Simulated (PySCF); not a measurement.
**C3H5BO3: geometry relaxation**

- system: C3H5BO3, SMILES [BH-]1=[O+]CCO1.[C-]#[O+]
- method: PBE0-D3(BJ)/ma-def2-SVP geometry optimisation, gas phase (PySCF 2.14.0)

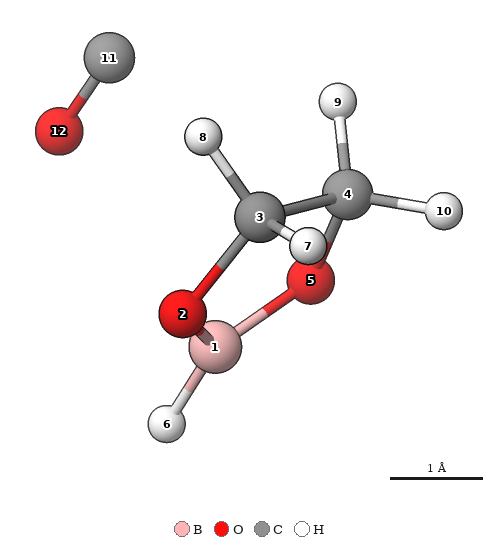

The input geometry (ball-and-stick view, seen at a tilt; atoms are numbered from 1 in the order of the input).

Key numbers:

| quantity | value |
| --- | --- |
| outcome | converged |
| total energy | −367.236088 hartree |
| dipole moment | 2.35 D |
| point group | C1 |
| hardware | 1 CPU thread, shared host |
| wall time | 1.9 min |
| peak memory | 0.7 GiB |

Input:
```
{"job": {"xc": "PBE0", "basis": "ma-def2-SVP", "d3": "d3bj", "grid": 1, "kind": "geom"}, "charge": 0, "multiplicity": 1}
B      0.082759     1.654811     0.158967
O      1.160097     0.900080    -0.176902
C      0.780675    -0.462503    -0.171989
C     -0.713691    -0.452466     0.229345
O     -1.028134     0.915197     0.407228
H      0.109195     2.812126     0.227830
H      1.407513    -1.001932     0.543760
H      0.934326    -0.875673    -1.175082
H     -1.354255    -0.862930    -0.558866
H     -0.903295    -0.983760     1.166413
C     -0.688502     0.210944    -2.778169
O     -0.647945     1.337469    -2.743383
```

The first line tells a small driver script what to run in PySCF; the rest is the geometry in Å.

Command:
```bash
OMP_NUM_THREADS=1 python <driver script> task.json out
```

What the program printed:
```
step   0  E = -367.23202629  max force = 0.020473
step   1  E = -367.23499637  max force = 0.002632
step   2  E = -367.23532926  max force = 0.001832
step   3  E = -367.23548814  max force = 0.000581
step   4  E = -367.23568732  max force = 0.001037
step   5  E = -367.23582170  max force = 0.000896
step   6  E = -367.23592020  max force = 0.000403
step   7  E = -367.23280361  max force = 0.009941
step   8  E = -367.23574952  max force = 0.003213
step   9  E = -367.23596563  max force = 0.001270
step  10  E = -367.23601397  max force = 0.002430
step  11  E = -367.23608362  max force = 0.000268
step  12  E = -367.23608822  max force = 0.000230
optimisation converged
```

Trajectory as extended XYZ (Å, eV, eV/Å), 13 frames, from step=0 to step=12:
```
12
Properties=species:S:1:pos:R:3:forces:R:3 step=0 energy=-9992.89243
B     0.0828    1.6548    0.1590   -0.0067  -0.8098  -0.0062
O     1.1601    0.9001   -0.1769    0.3291   0.1074  -0.0314
C     0.7807   -0.4625   -0.1720   -0.3052   0.1182   0.1433
C    -0.7137   -0.4525    0.2293    0.3363   0.1126  -0.0267
O    -1.0281    0.9152    0.4072   -0.2881   0.1394   0.0961
H     0.1092    2.8121    0.2278    0.0235   1.0527   0.0698
H     1.4075   -1.0019    0.5438    0.1407  -0.1991   0.1002
H     0.9343   -0.8757   -1.1751    0.0966  -0.1892  -0.1253
H    -1.3543   -0.8629   -0.5589   -0.1555  -0.1858  -0.0642
H    -0.9033   -0.9838    1.1664   -0.0784  -0.1969   0.1586
C    -0.6885    0.2109   -2.7782   -0.0712   0.0391  -0.2535
O    -0.6480    1.3375   -2.7434   -0.0211   0.0113  -0.0606
12
Properties=species:S:1:pos:R:3:forces:R:3 step=1 energy=-9992.97325
B     0.1219    1.6264    0.2530    0.0033   0.0271   0.0109
O     1.2041    0.8641   -0.0695    0.0143  -0.0052   0.0208
C     0.8104   -0.5017   -0.0471    0.0150   0.0076  -0.0031
C    -0.6817   -0.4806    0.3442   -0.0147   0.0064   0.0085
O    -1.0004    0.8960    0.5014   -0.0059  -0.0064   0.0017
H     0.1510    2.8230    0.3111    0.0100  -0.0011   0.0024
H     1.4353   -1.0454    0.6782   -0.0073  -0.0093   0.0007
H     0.9784   -0.9418   -1.0433    0.0077  -0.0137   0.0183
H    -1.3290   -0.9135   -0.4357    0.0040  -0.0136   0.0225
H    -0.8826   -1.0089    1.2893   -0.0023   0.0000  -0.0030
C    -0.7338    0.2495   -2.9335   -0.0204  -0.1272  -0.0542
O    -0.6758    1.3706   -2.8371   -0.0037   0.1353  -0.0256
12
Properties=species:S:1:pos:R:3:forces:R:3 step=2 energy=-9992.98230
B     0.1410    1.6363    0.2685   -0.0137  -0.0769  -0.0018
O     1.2199    0.8598   -0.0276    0.0417  -0.0024   0.0107
C     0.8135   -0.5023    0.0049   -0.0400   0.0308   0.0149
C    -0.6839   -0.4623    0.3773    0.0497   0.0214   0.0134
O    -0.9930    0.9196    0.5023   -0.0281   0.0040   0.0021
H     0.1809    2.8294    0.3170    0.0129   0.0942  -0.0037
H     1.4217   -1.0428    0.7454    0.0130  -0.0187   0.0139
H     0.9906   -0.9554   -0.9824    0.0082  -0.0237  -0.0231
H    -1.3249   -0.9079   -0.3983   -0.0202  -0.0228  -0.0180
H    -0.8971   -0.9673    1.3315   -0.0126  -0.0137   0.0183
C    -0.7440    0.1923   -3.0051   -0.0043  -0.0277  -0.0035
O    -0.7040    1.3180   -3.0528   -0.0065   0.0354  -0.0231
12
Properties=species:S:1:pos:R:3:forces:R:3 step=3 energy=-9992.98663
B     0.1733    1.6440    0.2692   -0.0038  -0.0036   0.0081
O     1.2499    0.8479    0.0185   -0.0005  -0.0045   0.0106
C     0.8225   -0.5083    0.0673    0.0092  -0.0015  -0.0073
C    -0.6789   -0.4413    0.4147   -0.0109  -0.0108   0.0029
O    -0.9762    0.9475    0.4903    0.0017  -0.0034  -0.0080
H     0.2293    2.8409    0.2941    0.0042   0.0010  -0.0158
H     1.4117   -1.0463    0.8260   -0.0027   0.0030  -0.0005
H     1.0089   -0.9811   -0.9101   -0.0045   0.0011   0.0009
H    -1.3133   -0.9072   -0.3558    0.0079   0.0034   0.0051
H    -0.9130   -0.9131    1.3820    0.0006   0.0053   0.0019
C    -0.7778    0.1451   -3.0332    0.0051   0.0299   0.0152
O    -0.7744    1.2518   -3.2500   -0.0062  -0.0197  -0.0131
12
Properties=species:S:1:pos:R:3:forces:R:3 step=4 energy=-9992.99205
B     0.2112    1.6385    0.2509    0.0032  -0.0041  -0.0111
O     1.2838    0.8195    0.0680    0.0042  -0.0250   0.0151
C     0.8318   -0.5286    0.1403    0.0003   0.0191  -0.0032
C    -0.6732   -0.4277    0.4618    0.0039   0.0212   0.0028
O    -0.9558    0.9670    0.4555   -0.0094  -0.0117  -0.0007
H     0.2866    2.8346    0.2308   -0.0054   0.0039  -0.0144
H     1.3991   -1.0591    0.9202    0.0027  -0.0012  -0.0044
H     1.0235   -1.0237   -0.8242   -0.0012  -0.0036  -0.0121
H    -1.3009   -0.9284   -0.2905   -0.0053  -0.0045  -0.0108
H    -0.9252   -0.8394    1.4517    0.0011   0.0008   0.0024
C    -0.8201    0.2007   -3.0571    0.0157  -0.0065   0.0533
O    -0.8812    1.2144   -3.5467   -0.0098   0.0116  -0.0169
12
Properties=species:S:1:pos:R:3:forces:R:3 step=5 energy=-9992.99570
B     0.2631    1.6323    0.2081   -0.0087   0.0097  -0.0099
O     1.3298    0.7924    0.1045   -0.0035  -0.0349   0.0206
C     0.8511   -0.5452    0.1993    0.0004   0.0199  -0.0104
C    -0.6547   -0.4082    0.4996   -0.0053   0.0233  -0.0165
O    -0.9207    0.9866    0.4019    0.0089  -0.0123   0.0057
H     0.3560    2.8264    0.1337   -0.0055  -0.0229  -0.0110
H     1.3995   -1.0717    0.9953   -0.0003   0.0025  -0.0083
H     1.0426   -1.0614   -0.7545    0.0004   0.0012  -0.0061
H    -1.2806   -0.9490   -0.2259   -0.0024   0.0050  -0.0020
H    -0.9199   -0.7519    1.5123    0.0045   0.0046  -0.0027
C    -0.9055    0.3002   -3.0391    0.0224  -0.0051   0.0461
O    -1.0804    1.1237   -3.7894   -0.0109   0.0087  -0.0054
12
Properties=species:S:1:pos:R:3:forces:R:3 step=6 energy=-9992.99839
B     0.2741    1.6203    0.1936   -0.0015   0.0031  -0.0038
O     1.3373    0.7735    0.1070   -0.0077   0.0011   0.0049
C     0.8476   -0.5601    0.1865   -0.0026  -0.0039  -0.0147
C    -0.6580   -0.4127    0.4820    0.0026  -0.0063   0.0031
O    -0.9154    0.9823    0.3780    0.0048   0.0046  -0.0075
H     0.3726    2.8130    0.1118    0.0039  -0.0104  -0.0041
H     1.3889   -1.0996    0.9785   -0.0040   0.0018  -0.0050
H     1.0384   -1.0675   -0.7723   -0.0027   0.0030  -0.0014
H    -1.2858   -0.9534   -0.2420    0.0010   0.0045  -0.0034
H    -0.9268   -0.7503    1.4960    0.0020   0.0054  -0.0053
C    -0.8924    0.3694   -3.0018    0.0175   0.0169   0.0164
O    -1.1222    1.1826   -3.7489   -0.0133  -0.0198   0.0207
12
Properties=species:S:1:pos:R:3:forces:R:3 step=7 energy=-9992.91358
B     0.4477    1.4994   -0.0053    0.0397   0.0000   0.0329
O     1.4588    0.5882    0.0658    0.0721   0.3019  -0.1430
C     0.8778   -0.7003    0.0105   -0.0711  -0.1575  -0.0077
C    -0.6189   -0.4548    0.2725    0.0121  -0.2335   0.0956
O    -0.7910    0.9393    0.1020   -0.0544   0.1356   0.2230
H     0.6130    2.6743   -0.1650    0.0564   0.0494   0.0921
H     1.3524   -1.3527    0.7581   -0.0355  -0.0173   0.0252
H     1.0641   -1.1268   -0.9899   -0.0318  -0.0167   0.0311
H    -1.2708   -0.9971   -0.4299    0.0057  -0.0097  -0.0005
H    -0.9129   -0.7283    1.2999   -0.0220  -0.0125  -0.0184
C    -0.9247    1.0303   -2.6070   -0.0408  -0.0332  -0.5112
O    -1.7890    1.4182   -3.2235    0.0696  -0.0066   0.1808
12
Properties=species:S:1:pos:R:3:forces:R:3 step=8 energy=-9992.99374
B     0.3634    1.5560    0.0722    0.0371  -0.0038   0.0233
O     1.4036    0.6760    0.0642   -0.0036   0.1599  -0.0682
C     0.8648   -0.6362    0.0787   -0.0154  -0.1029  -0.0257
C    -0.6378   -0.4384    0.3537    0.0063  -0.1384   0.0567
O    -0.8520    0.9574    0.2195   -0.0255   0.0757  -0.0125
H     0.4938    2.7415   -0.0485    0.0305   0.0128   0.0348
H     1.3721   -1.2319    0.8522   -0.0209  -0.0028   0.0133
H     1.0532   -1.1069   -0.9006   -0.0223   0.0109   0.0265
H    -1.2757   -0.9776   -0.3635    0.0143   0.0024   0.0060
H    -0.9234   -0.7477    1.3727   -0.0114   0.0072  -0.0104
C    -0.8256    0.6088   -2.8075   -0.0664   0.0657  -0.1652
O    -1.4287    1.2671   -3.4988    0.0774  -0.0866   0.1213
12
Properties=species:S:1:pos:R:3:forces:R:3 step=9 energy=-9992.99962
B     0.2956    1.5883    0.1136    0.0155  -0.0066   0.0279
O     1.3462    0.7259    0.0350   -0.0008   0.0571  -0.0375
C     0.8308   -0.5983    0.0558   -0.0009  -0.0554  -0.0124
C    -0.6694   -0.4318    0.3642    0.0089  -0.0653   0.0415
O    -0.9057    0.9670    0.2829   -0.0099   0.0306  -0.0565
H     0.4102    2.7786    0.0330    0.0116   0.0166   0.0210
H     1.3637   -1.1863    0.8180   -0.0061   0.0027   0.0114
H     1.0068   -1.0626   -0.9280   -0.0144   0.0071   0.0175
H    -1.3116   -0.9543   -0.3610    0.0053   0.0030   0.0042
H    -0.9351   -0.7793    1.3755   -0.0057  -0.0025   0.0036
C    -0.7661    0.4859   -2.8690   -0.0487   0.0595  -0.0488
O    -1.3162    1.2877   -3.4412    0.0451  -0.0468   0.0282
12
Properties=species:S:1:pos:R:3:forces:R:3 step=10 energy=-9993.00094
B     0.2697    1.5941    0.1887   -0.0499  -0.0317  -0.0432
O     1.3226    0.7400    0.0792    0.0231  -0.1130   0.0392
C     0.8189   -0.5929    0.1280   -0.0135   0.1008   0.0345
C    -0.6791   -0.4371    0.4522    0.0167   0.1250  -0.0277
O    -0.9272    0.9632    0.3571    0.0090  -0.0443   0.0247
H     0.3829    2.7856    0.1300   -0.0094   0.0246   0.0017
H     1.3641   -1.1604    0.8966    0.0180  -0.0048  -0.0101
H     0.9860   -1.0700   -0.8486    0.0171  -0.0256  -0.0399
H    -1.3235   -0.9701   -0.2615   -0.0216  -0.0087  -0.0174
H    -0.9337   -0.7721    1.4699    0.0065  -0.0166   0.0137
C    -0.8531    0.5020   -2.9510    0.0560  -0.1112   0.1105
O    -1.2579    1.3475   -3.5760   -0.0520   0.1054  -0.0861
12
Properties=species:S:1:pos:R:3:forces:R:3 step=11 energy=-9993.00283
B     0.2895    1.5913    0.1534    0.0011   0.0055  -0.0029
O     1.3388    0.7285    0.0655   -0.0056  -0.0081   0.0039
C     0.8234   -0.5975    0.1050    0.0022   0.0020  -0.0052
C    -0.6747   -0.4286    0.4208   -0.0026   0.0057  -0.0060
O    -0.9125    0.9706    0.3201   -0.0003  -0.0076  -0.0014
H     0.4081    2.7830    0.0849    0.0011  -0.0072   0.0016
H     1.3608   -1.1751    0.8719   -0.0009   0.0011  -0.0012
H     0.9923   -1.0733   -0.8739   -0.0004   0.0031   0.0028
H    -1.3205   -0.9606   -0.2939    0.0010   0.0017   0.0012
H    -0.9350   -0.7615    1.4386    0.0009   0.0029   0.0006
C    -0.8164    0.4824   -2.9139    0.0007  -0.0038   0.0138
O    -1.2687    1.2920   -3.5555    0.0029   0.0046  -0.0072
12
Properties=species:S:1:pos:R:3:forces:R:3 step=12 energy=-9993.00296
B     0.2957    1.5898    0.1463   -0.0023   0.0102  -0.0004
O     1.3416    0.7221    0.0657   -0.0013  -0.0027   0.0022
C     0.8198   -0.6012    0.1014    0.0025  -0.0042  -0.0047
C    -0.6783   -0.4253    0.4125   -0.0033  -0.0003  -0.0009
O    -0.9100    0.9745    0.3065   -0.0001  -0.0018  -0.0002
H     0.4200    2.7810    0.0775    0.0010  -0.0118   0.0013
H     1.3521   -1.1828    0.8689   -0.0022   0.0018   0.0007
H     0.9896   -1.0763   -0.8778   -0.0016   0.0045   0.0041
H    -1.3244   -0.9571   -0.3020    0.0013   0.0012   0.0015
H    -0.9422   -0.7534    1.4309    0.0000   0.0027  -0.0009
C    -0.7972    0.4706   -2.9051   -0.0039   0.0043   0.0010
O    -1.2404    1.2718   -3.5637    0.0098  -0.0038  -0.0036
```

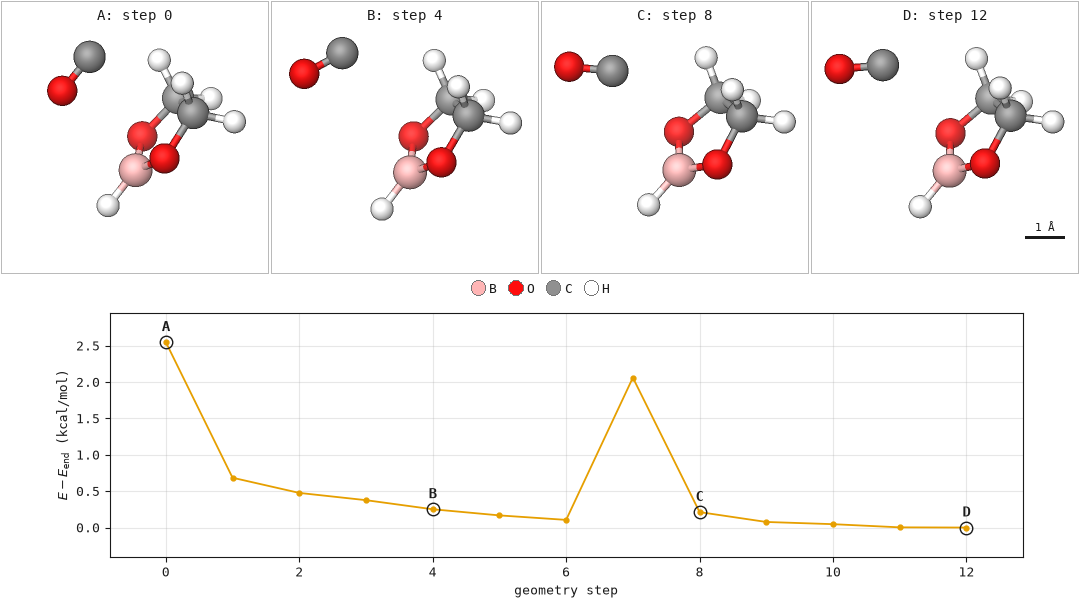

Frames of the relaxation (ball-and-stick view, seen at a tilt) above the curves, on which the letters mark them (steps are counted from 0).

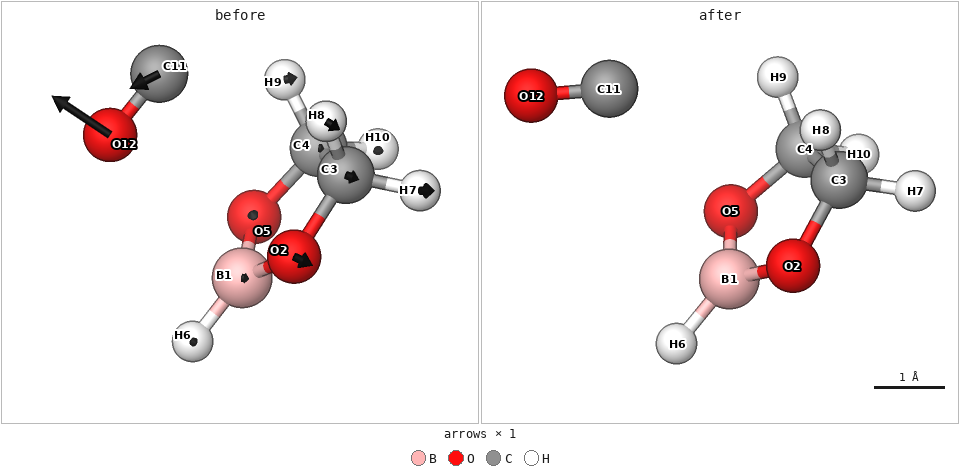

Before (left) and after (right) the relaxation, at one scale (ball-and-stick view, seen at a tilt). The black arrows give the displacements, at true length. O12 moves most after the best rigid fit: 1.02 Å. By element the largest moves are O 1.02 Å, C 0.48 Å, H 0.25 Å, B 0.11 Å. Among the contacts that change: B1–H6 1.160 → 1.200 Å, C4–O5 1.415 → 1.423 Å, C3–C4 1.547 → 1.540 Å, C3–H7 1.094 → 1.100 Å. Over 12 geometry steps the energy falls by 2.55 kcal/mol. The largest force component goes from 1.1 to 0.012 eV/Å. (Atoms are counted from 1 in the order of the input.)

Hardware: one thread of Intel Xeon 6975P-C. The machine was shared with other jobs.
